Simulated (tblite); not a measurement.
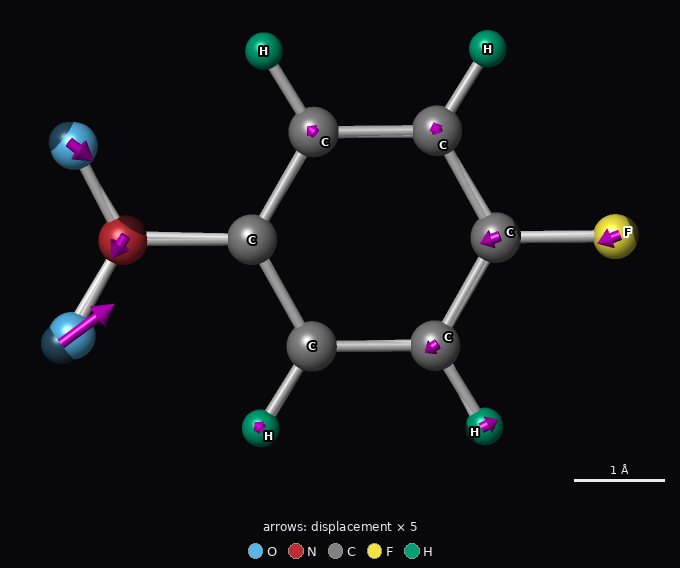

A relaxation of C₆H₄FNO₂. The starting structure is drawn faded, the final one solid; purple arrows show the displacements, 5 times their true length. The two geometries are superimposed by the best rigid fit.

The picture is a ball-and-stick view, seen at a tilt.

Level of theory: GFN2-xTB geometry optimisation, gas phase (tblite). 

Atoms of which element are displaced furthest, and by how much?

Oxygen: up to 0.15 Å, against 0.06 Å for nitrogen.

What did the optimiser do to the structure, and how much energy did it gain?

The energy falls by 22.8 kcal/mol in 19 geometry steps. The largest move after the best rigid fit is that of an O atom, 0.15 Å. Largest moves by element: O 0.15 Å, N 0.06 Å, F 0.05 Å, C 0.05 Å, H 0.04 Å. Among the contacts that change: N–O 1.410 → 1.211 Å, N–O 1.245 → 1.211 Å, C–H 1.101 → 1.078 Å, C–N 1.421 → 1.444 Å. Bond angles that change, for instance: O–N–O 118.5° → 124.9°, O–N–C 122.9° → 117.5°, C–C–H 116.6° → 121.5°. The run took 0.11 s on 1 thread of Arm Neoverse V1, with other jobs on the host.
